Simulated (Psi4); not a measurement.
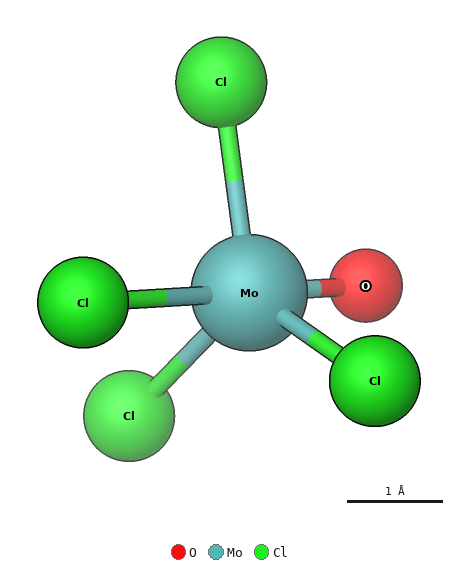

The structure as given in the input (ball-and-stick view, seen at a tilt). Sticks mark near contacts. Bond lengths as drawn: Cl–Mo 2.23 to 2.37 Å and Mo–O 1.67 Å.

## MoCl₄O (charge +1): single-point calculation

The run: single-point calculation of MoCl₄O, charge +1, multiplicity 2. Method and program: B2PLYP/def2-SVP, UKS (Psi4 1.11).

The run did not end well. The geometry is that of the parent species in another charge or spin state. The geometry comes from this level: PBE0-D4/def2-TZVP.

The input (job.in)
```
memory 2200 mb

molecule {
  1 2
  O     -0.647300    -1.552840     0.739910
  Mo    -0.060260    -0.144860     0.068810
  Cl     2.064980    -0.754570     0.382320
  Cl    -1.047850    -0.541190    -1.894310
  Cl     0.775250     1.861870    -0.884910
  Cl    -1.084830     1.131590     1.588170
  symmetry c1
  no_reorient
  no_com
}

set {
  basis                   def2-SVP
  reference               uks
  puream                  true
  e_convergence           1e-09
  d_convergence           1e-08
  scf_type                pk
  dft_radial_points       99
  dft_spherical_points    590
  num_frozen_docc         21
  maxiter                 100
  soscf                   true
  soscf_start_convergence 0.001
}

E = energy("b2plyp")
```

Machine: 1 thread of AMD EPYC (Zen 3), 128 GiB of memory available, shared host.

Command:
```bash
psi4 -i job.in -o job.out -n 1
```

Output
```
Psi4 1.11 release

   => Loading Basis Set <=

    Name: DEF2-SVP
    Role: ORBITAL
    Keyword: BASIS

    !!!  WARNING: ECP capability is in beta. Please check occupations closely.  !!!

         ---------------------------------------------------------
                                   SCF
                              UKS Reference
                        1 Threads,   2098 MiB Core
         ---------------------------------------------------------

  ==> Geometry <==

    Molecular point group: c1
    Full point group: C1

    Geometry (in Angstrom), charge = 1, multiplicity = 2:

       Center              X                  Y                   Z               Mass
    ------------   -----------------  -----------------  -----------------  -----------------
         O           -0.647300000000    -1.552840000000     0.739910000000    15.994914619570
         MO          -0.060260000000    -0.144860000000     0.068810000000    97.905404820000
         CL           2.064980000000    -0.754570000000     0.382320000000    34.968852682000
         CL          -1.047850000000    -0.541190000000    -1.894310000000    34.968852682000
         CL           0.775250000000     1.861870000000    -0.884910000000    34.968852682000
         CL          -1.084830000000     1.131590000000     1.588170000000    34.968852682000

  Running in c1 symmetry.

  Rotational constants: A =      0.03456  B =      0.03454  C =      0.03230 [cm^-1]
  Rotational constants: A =   1036.07329  B =   1035.43851  C =    968.24986 [MHz]
  Nuclear repulsion =  614.411582442845543

  Charge       = 1
  Multiplicity = 2
  Electrons    = 89
  Nalpha       = 45
  Nbeta        = 44

  ==> Algorithm <==

  SCF Algorithm Type is PK.
  DIIS enabled.
  MOM disabled.
  Fractional occupation disabled.
  Guess Type is SAD.
  Energy threshold   = 1.00e-09
  Density threshold  = 1.00e-08
  Integral threshold = 1.00e-12

  ==> Primary Basis <==

  Basis Set: DEF2-SVP
    Blend: DEF2-SVP
    Number of shells: 49
    Number of basis functions: 117
    Number of Cartesian functions: 127
    Spherical Harmonics?: true
    Max angular momentum: 3

  Core potential: DEF2-SVP
    Number of shells: 4
    Number of ECP primitives: 14
    Number of ECP core electrons: 28
    Max angular momentum: 3

  ==> DFT Potential <==

   => LibXC <=

    Version 7.1.2

   => Composite Functional: B2PLYP <=

    B2PLYP Double Hybrid Exchange-Correlation Functional

    Deriv               =              1
    GGA                 =           TRUE
    Meta                =          FALSE

    Exchange Hybrid     =           TRUE
    MP2 Hybrid          =           TRUE

   => Exchange Functionals <=

    0.4700     XC_GGA_X_B88

   => Exact (HF) Exchange <=

    0.5300               HF

   => Correlation Functionals <=

    0.7300     XC_GGA_C_LYP

   => MP2 Correlation <=

    0.2700       MP2

   => LibXC Density Thresholds  <==

    XC_GGA_C_LYP:  1.00E-14
    XC_GGA_X_B88:  1.00E-15

   => Molecular Quadrature <=

    Radial Scheme          =       TREUTLER
    Pruning Scheme         =           NONE
    Nuclear Scheme         =       TREUTLER

    Blocking Scheme        =         OCTREE
    BS radius alpha        =              1
    Pruning alpha          =              1
    Radial Points          =             99
    Spherical Points       =            590
    Total Points           =         332388
    Total Blocks           =           2557
    Max Points             =            256
    Max Functions          =            105
    Weights Tolerance      =       1.00E-15

  ==> Integral Setup <==

  Using in-core PK algorithm.
   Calculation information:
      Number of atoms:                   6
      Number of AO shells:              49
      Number of primitives:            103
      Number of atomic orbitals:       127
      Number of basis functions:       117

      Integral cutoff                 1.00e-12
      Number of threads:                 1

  Performing in-core PK
  Using 47658312 doubles for integral storage.
  We computed 560390 shell quartets total.
  Whereas there are 750925 unique shell quartets.

  ==> DiskJK: Disk-Based J/K Matrices <==

    J tasked:                  Yes
    K tasked:                  Yes
    wK tasked:                  No
    Memory [MiB]:             1429
    Schwarz Cutoff:          1E-12

  Cached 16.7% of DFT collocation blocks in 0.123 [GiB].

  Minimum eigenvalue in the overlap matrix is 7.2822845159E-03.
  Reciprocal condition number of the overlap matrix is 1.8017303629E-03.
    Using symmetric orthogonalization.

  ==> Pre-Iterations <==

  SCF Guess: Superposition of Atomic Densities via on-the-fly atomic UHF (no occupation information).

   -------------------------
    Irrep   Nso     Nmo
   -------------------------
     A        117     117
   -------------------------
    Total     117     117
   -------------------------

  ==> Iterations <==

                        Total Energy        Delta E     RMS |[F,P]|

   @UKS iter SAD: -1982.05871878564994   -1.98206e+03   0.00000e+00
   @UKS iter   1: -1981.33133262540332    7.27386e-01   1.06719e-02 DIIS/ADIIS
   @UKS iter   2: -1972.61231586712120    8.71902e+00   3.46132e-02 DIIS/ADIIS
   @UKS iter   3: -1982.01020300331152   -9.39789e+00   5.15692e-03 DIIS/ADIIS
   @UKS iter   4: -1982.11444061363773   -1.04238e-01   3.21368e-03 DIIS/ADIIS
   @UKS iter   5: -1982.16613970858702   -5.16991e-02   1.27355e-03 DIIS/ADIIS
   @UKS iter   6: -1982.17399252141126   -7.85281e-03   8.28699e-04 DIIS/ADIIS
   @UKS iter   7: -1982.17859479502158   -4.60227e-03   1.49903e-04 SOKS, nmicro=5
   @UKS iter   8: -1982.17945724151809   -8.62446e-04   3.70802e-05 SOKS, nmicro=5
   @UKS iter   9: -1982.17951016711186   -5.29256e-05   2.15845e-05 SOKS, nmicro=5
   @UKS iter  10: -1982.17953540550161   -2.52384e-05   2.31260e-05 SOKS, nmicro=5
```

Outcome

- outcome: stopped at the time limit
- wall time: 2.9 min
- peak memory: 0.7 GiB

The run was cut off by its time limit, so the output is incomplete.
